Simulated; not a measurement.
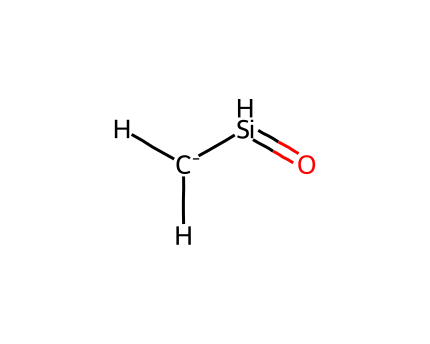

Source: calculation with the program.

A structural formula. Charge −1, singlet.

Question: Transcribe the drawing into SMILES.

Answer: [CH2-][SiH]=O

Question: What is the molecular formula?

Answer: CH3OSi, charge -1.

Question: An optimisation with PBE0-D4/def2-TZVPD gave a structure of which point group?

Answer: Cs.

Timing: the PBE0-D4/def2-TZVPD relaxation behind this (6 atoms in its input) needed 14 s of wall time on 2 threads of Arm Neoverse V2. The host was shared, and the program was a development build.
